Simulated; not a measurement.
Run report: SnH₂O₂, geometry relaxation

System: SnH₂O₂.
Method: B3LYP/def2-SVP, RKS, core potentials def2-SVP.

Figures and captions count atoms from 1; the log counts them from 0 in places.

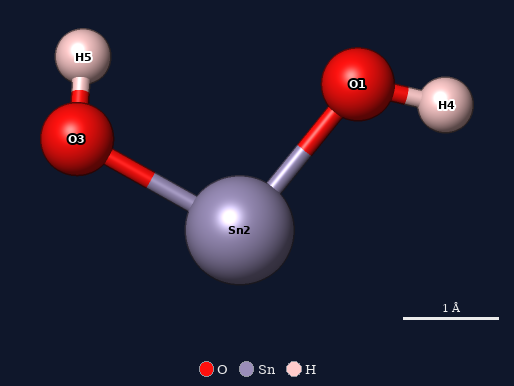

Fig. 1: The input geometry (ball-and-stick view, seen on its broad side; atoms are numbered from 1 in the order of the input). Sticks mark near contacts.

### Results in brief

```tsv
quantity	value
outcome	converged
total energy	−365.944955 hartree
basis functions	64
largest force	0.011 eV/Å
SCF solution under orbital rotations	stable
dipole moment	2.53 D
hardware	1 thread of Arm Neoverse V1, 24 GiB of memory available, shared host
wall time	20 s
peak memory	0.12 GiB
```

### Input
```yaml
crystal:
  periodic: [false, false, false]
  atoms:
    - symbol: O
      position_ang: [-1.248300, -0.684700, -0.233400]
    - symbol: Sn
      position_ang: [0.417000, 0.302500, -0.639600]
    - symbol: O
      position_ang: [1.413900, -0.038300, 1.016700]
    - symbol: H
      position_ang: [-1.852000, -0.783400, -0.973600]
    - symbol: H
      position_ang: [1.182700, -0.886000, 1.408100]
basis:
  gaussian:
    orbitals: def2-SVP
hamiltonian:
  xc: {name: B3LYP}
relax: {}
```

Launched with:
```bash
dft run molecule.yaml --threads 1 --pin off --max-ram 3480MiB --events-out events.jsonl --progress --plain --runs-dir runs
```

### Output
```
The last accepted step is kept in runs//last_step.txt (removed where the run ends without a failure and the disk answers)
Functional definition: B3LYP
  name "B3LYP"
  parameter a0 = 0.2
  parameter ax = 0.72
  parameter ac = 0.81
  exchange = (1 - a0 - ax)*slater_x + ax*b88_x + a0*exact_x
  correlation = (1 - ac)*vwn_rpa_c + ac*lyp_c
765 factors; integrals over basis functions are off by at most 2.3e-4 eV
mean field evaluation 1: about -9946.2912 eV, gradient 7.8e1 eV
mean field evaluation 2: about -9880.1596 eV, gradient 1.8e2 eV
mean field evaluation 4: about -9957.6412 eV, gradient 4.8e0 eV
mean field evaluation 8: about -9957.7205 eV, gradient 1.2e-1 eV
mean field -9957.72058626 eV, -365.9394819598 hartree, gradient 5.2e-5 eV, S^2 0.000000; 0 other end points of the search recorded, 0 dependent functions left out
the calculation of the forces begins
reference -9957.72078142 eV, -365.9394891316 hartree; 20, 20 occupied and 44, 44 virtual orbitals, 765 factors
relax step   1: F+E_penalty+E_count = -9957.72058626 eV  Δ(F+E_penalty+E_count) = +0.000e0 eV  max|allowed force component| = 1.297e0 eV/Å  Δτ_max = 0.0000 Å  (25 SCF iters, accepted)
these checks for a lower state are left out or cut short: starts, cluster_reference, orbital_swaps, neighbouring_geometries, increment
765 factors; integrals over basis functions are off by at most 2.8e-4 eV
mean field evaluation 16: about -9957.0869 eV, gradient 1.5e1 eV
mean field -9957.81500322 eV, -365.9429517190 hartree, gradient 4.4e-6 eV, S^2 0.000000; 0 other end points of the search recorded, 0 dependent functions left out
the calculation of the forces begins
reference -9957.81520305 eV, -365.9429590625 hartree; 20, 20 occupied and 44, 44 virtual orbitals, 765 factors
relax step   2: F+E_penalty+E_count = -9957.81500322 eV  Δ(F+E_penalty+E_count) = -9.442e-2 eV  max|allowed force component| = 1.179e0 eV/Å  Δτ_max = 0.1905 Å  (35 SCF iters, accepted)
these checks for a lower state are left out or cut short: starts, cluster_reference, orbital_swaps, neighbouring_geometries, increment
765 factors; integrals over basis functions are off by at most 2.6e-4 eV
mean field -9957.85981791 eV, -365.9445986282 hartree, gradient 8.4e-6 eV, S^2 0.000000; 0 other end points of the search recorded, 0 dependent functions left out
the calculation of the forces begins
reference -9957.86001545 eV, -365.9446058879 hartree; 20, 20 occupied and 44, 44 virtual orbitals, 765 factors
relax step   3: F+E_penalty+E_count = -9957.85981791 eV  Δ(F+E_penalty+E_count) = -4.481e-2 eV  max|allowed force component| = 4.162e-1 eV/Å  Δτ_max = 0.0793 Å  (29 SCF iters, accepted)
these checks for a lower state are left out or cut short: starts, cluster_reference, orbital_swaps, neighbouring_geometries, increment
765 factors; integrals over basis functions are off by at most 2.6e-4 eV
mean field evaluation 32: about -9957.8486 eV, gradient 9.6e-3 eV
mean field -9957.86701703 eV, -365.9448631911 hartree, gradient 5.0e-6 eV, S^2 0.000000; 0 other end points of the search recorded, 0 dependent functions left out
the calculation of the forces begins
reference -9957.86721386 eV, -365.9448704247 hartree; 20, 20 occupied and 44, 44 virtual orbitals, 765 factors
relax step   4: F+E_penalty+E_count = -9957.86701703 eV  Δ(F+E_penalty+E_count) = -7.199e-3 eV  max|allowed force component| = 1.591e-1 eV/Å  Δτ_max = 0.0182 Å  (31 SCF iters, accepted)
these checks for a lower state are left out or cut short: starts, cluster_reference, orbital_swaps, neighbouring_geometries, increment
765 factors; integrals over basis functions are off by at most 2.6e-4 eV
mean field -9957.86901922 eV, -365.9449367703 hartree, gradient 5.2e-6 eV, S^2 0.000000; 0 other end points of the search recorded, 0 dependent functions left out
the calculation of the forces begins
reference -9957.86921616 eV, -365.9449440077 hartree; 20, 20 occupied and 44, 44 virtual orbitals, 765 factors
relax step   5: F+E_penalty+E_count = -9957.86901922 eV  Δ(F+E_penalty+E_count) = -2.002e-3 eV  max|allowed force component| = 2.389e-2 eV/Å  Δτ_max = 0.0207 Å  (30 SCF iters, accepted)
these checks for a lower state are left out or cut short: starts, cluster_reference, orbital_swaps, neighbouring_geometries, increment
765 factors; integrals over basis functions are off by at most 2.6e-4 eV
mean field -9957.86918145 eV, -365.9449427320 hartree, gradient 9.3e-6 eV, S^2 0.000000; 0 other end points of the search recorded, 0 dependent functions left out
the calculation of the forces begins
reference -9957.86937834 eV, -365.9449499678 hartree; 20, 20 occupied and 44, 44 virtual orbitals, 765 factors
relax step   6: F+E_penalty+E_count = -9957.86918145 eV  Δ(F+E_penalty+E_count) = -1.622e-4 eV  max|allowed force component| = 1.481e-2 eV/Å  Δτ_max = 0.0058 Å  (23 SCF iters, accepted)
these checks for a lower state are left out or cut short: starts, cluster_reference, orbital_swaps, neighbouring_geometries, increment
765 factors; integrals over basis functions are off by at most 2.6e-4 eV
mean field -9957.86931191 eV, -365.9449475265 hartree, gradient 4.5e-6 eV, S^2 0.000000; 0 other end points of the search recorded, 0 dependent functions left out
the calculation of the forces begins
reference -9957.86950877 eV, -365.9449547609 hartree; 20, 20 occupied and 44, 44 virtual orbitals, 765 factors
relax step   7: F+E_penalty+E_count = -9957.86931191 eV  Δ(F+E_penalty+E_count) = -1.305e-4 eV  max|allowed force component| = 8.964e-3 eV/Å  Δτ_max = 0.0116 Å  (31 SCF iters, accepted)
765 factors; integrals over basis functions are off by at most 2.6e-4 eV
mean field evaluation 64: about -9957.7837 eV, gradient 5.5e0 eV
```

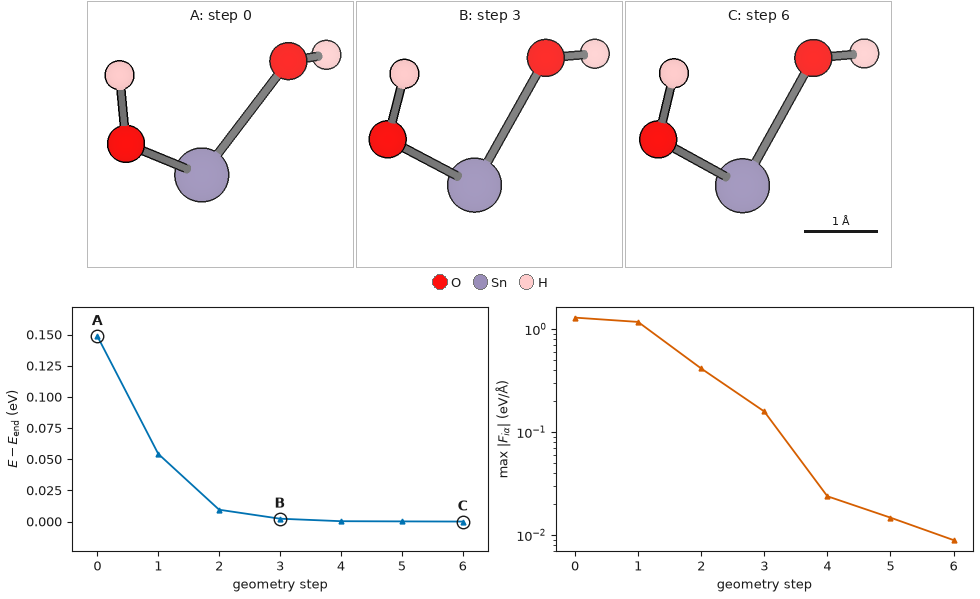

Fig. 2: Frames of the relaxation (ball-and-stick view, seen at a tilt) above the curves, on which the letters mark them (the first geometry is step 0 here and step 1 in the log).

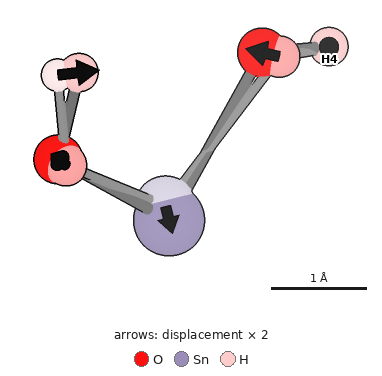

Fig. 3: Start (faint) and end (solid) with the displacements as black arrows, magnified 2 times (ball-and-stick view, seen at a tilt). The two geometries are laid on each other by the best rigid fit. H5 moves most after the best rigid fit: 0.23 Å. Largest moves by element: H 0.23 Å, O 0.19 Å, Sn 0.15 Å. Among the contacts that change: O1–Sn2 1.978 → 2.020 Å, Sn2–O3 1.963 → 2.002 Å, O1–H4 0.960 → 0.967 Å. Among the angles that change: O1–Sn2–O3 99.7° → 91.6°. The energy falls by 0.149 eV in 6 geometry steps. Largest force component: 1.3 eV/Å at the start, 0.009 eV/Å at the end. (Atoms are counted from 1 in the order of the input.)

```
mean field -9957.86931191 eV, -365.9449475265 hartree, gradient 4.5e-6 eV, S^2 0.000000; 1 other end points of the search recorded, 0 dependent functions left out
the calculation of the forces begins
reference -9957.86950877 eV, -365.9449547609 hartree; 20, 20 occupied and 44, 44 virtual orbitals, 765 factors
Total energy: -9957.86950877 eV, -365.9449547609 hartree
Atom 0 at    -1.097442    -0.793252    -0.242153 Å, force     0.001567     0.004261    -0.001323 eV/Å
Atom 1 at     0.434930     0.447283    -0.682335 Å, force     0.000634    -0.000412     0.008142 eV/Å
Atom 2 at     1.457117    -0.150537     0.931317 Å, force     0.008931    -0.000242    -0.005745 eV/Å
Atom 3 at    -1.844833    -0.769864    -0.856077 Å, force    -0.002168    -0.005495    -0.000348 eV/Å
Atom 4 at     0.963528    -0.823529     1.427448 Å, force    -0.008964     0.001887    -0.000725 eV/Å
Dipole moment:    -0.293738     0.136170    -0.416367 e Å
```

### Trajectory as extended XYZ (Å, eV, eV/Å), 7 frames, from step=1 to step=7
```
5
Properties=species:S:1:pos:R:3:forces:R:3 step=1 energy=-9957.72059
O    -1.2483   -0.6847   -0.2334   -0.2965  -0.6015   0.6181
Sn    0.4170    0.3025   -0.6396    0.2647   1.0172  -1.2973
O     1.4139   -0.0383    1.0167    0.4475  -0.1774   0.4610
H    -1.8520   -0.7834   -0.9736   -0.2633   0.0116  -0.2633
H     1.1827   -0.8860    1.4081   -0.1525  -0.2499   0.4816
5
Properties=species:S:1:pos:R:3:forces:R:3 step=2 energy=-9957.81500
O    -1.1102   -0.8072   -0.2300   -0.6817   0.2818  -0.9151
Sn    0.4334    0.4346   -0.7071   -0.0811  -0.2903   0.4286
O     1.4492   -0.1134    0.9451   -0.6564  -1.0424   0.5175
H    -1.8585   -0.7478   -0.8806    0.8429  -0.1276   0.7814
H     0.9994   -0.8562    1.4508    0.5763   1.1785  -0.8124
5
Properties=species:S:1:pos:R:3:forces:R:3 step=3 energy=-9957.85982
O    -1.1200   -0.7862   -0.2307   -0.1475   0.0308  -0.2095
Sn    0.4157    0.4557   -0.6683    0.0489  -0.0644   0.0421
O     1.4849   -0.1735    0.9079   -0.4162  -0.3411   0.3497
H    -1.8368   -0.7792   -0.8889    0.1644  -0.0015   0.2161
H     0.9695   -0.8066    1.4582    0.3503   0.3762  -0.3985
5
Properties=species:S:1:pos:R:3:forces:R:3 step=4 energy=-9957.86702
O    -1.1168   -0.7857   -0.2357   -0.0322  -0.0304  -0.0144
Sn    0.4208    0.4471   -0.6699    0.0579   0.0421  -0.0515
O     1.4748   -0.1627    0.9185   -0.1591  -0.1430   0.1554
H    -1.8392   -0.7756   -0.8804    0.0022  -0.0001   0.0448
H     0.9736   -0.8130    1.4456    0.1311   0.1313  -0.1344
5
Properties=species:S:1:pos:R:3:forces:R:3 step=5 energy=-9957.86902
O    -1.1046   -0.7903   -0.2453   -0.0113  -0.0125   0.0048
Sn    0.4308    0.4466   -0.6801    0.0122  -0.0002   0.0075
O     1.4594   -0.1533    0.9285    0.0206   0.0145   0.0013
H    -1.8480   -0.7710   -0.8643    0.0023   0.0015   0.0033
H     0.9758   -0.8219    1.4396   -0.0239  -0.0033  -0.0169
5
Properties=species:S:1:pos:R:3:forces:R:3 step=6 energy=-9957.86918
O    -1.1025   -0.7914   -0.2444   -0.0056  -0.0083   0.0063
Sn    0.4319    0.4470   -0.6800    0.0072   0.0041  -0.0021
O     1.4596   -0.1532    0.9287    0.0135   0.0062   0.0069
H    -1.8469   -0.7708   -0.8620   -0.0003   0.0000   0.0012
H     0.9712   -0.8215    1.4359   -0.0148  -0.0020  -0.0123
5
Properties=species:S:1:pos:R:3:forces:R:3 step=7 energy=-9957.86931
O    -1.0974   -0.7933   -0.2422    0.0016   0.0043  -0.0013
Sn    0.4349    0.4473   -0.6823    0.0006  -0.0004   0.0081
O     1.4571   -0.1505    0.9313    0.0089  -0.0002  -0.0057
H    -1.8448   -0.7699   -0.8561   -0.0022  -0.0055  -0.0003
H     0.9635   -0.8235    1.4274   -0.0090   0.0019  -0.0007
```

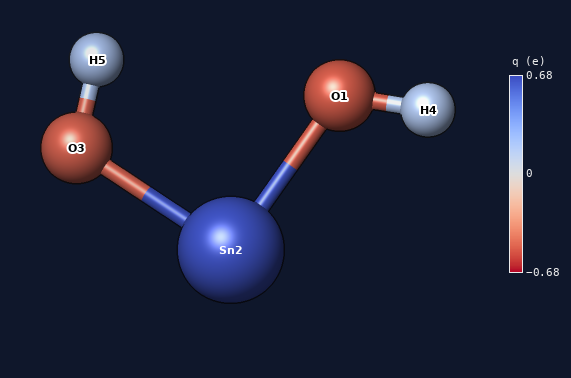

Fig. 4: Mulliken charges, as the colour of each atom (ball-and-stick view, seen on its broad side; atoms are numbered from 1 in the order of the input). By element: O −0.51 to −0.49, Sn +0.65 and H +0.17 to +0.18 e.
